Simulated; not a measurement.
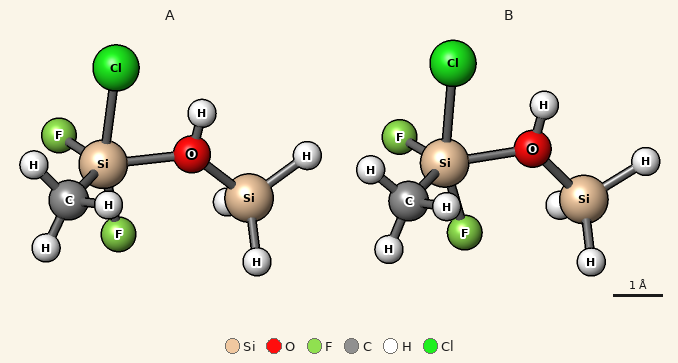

Two geometries of CH$_{7}$ClF$_{2}$OSi$_{2}$ (started from a transition state, displaced along its imaginary mode), drawn at one scale. One is the start of a relaxation, the other its converged end. The picture is a ball-and-stick view, seen at a tilt.

Level of theory: RKS PBE0-D4/def2-TZVP. (force threshold 0.005 eV/Å; at most 200 steps)

Question: Which geometry has the lower energy?

Answer: Structure B is the relaxed one. After 11 geometry steps the energy has fallen by 3.74 kcal/mol. Largest force component: 2.3 eV/Å at the start, 0.0048 eV/Å at the end. The atom that moves furthest after the best rigid fit is an H atom (0.18 Å). Largest moves by element: H 0.18 Å, F 0.15 Å, O 0.12 Å, Cl 0.11 Å, Si 0.09 Å, C 0.04 Å. Near-neighbour distances that change, for instance: F–Si 2.791 → 2.551 Å, Cl–Si 2.173 → 2.233 Å, H–O 0.918 → 0.974 Å, F–Si 1.598 → 1.591 Å. Among the angles between lasting bonds that change: Si–O–Si 133.2° → 124.6°, Si–O–H 120.0° → 124.7°, Si–O–H 105.8° → 109.9°.

Cost: the PBE0-D4/def2-TZVP run behind this (14 atoms in its input) took 19 s of wall time on one NVIDIA H100 GPU, with 4 threads of AMD EPYC 7R13. The host and GPU were shared with other jobs. The program was a development build.
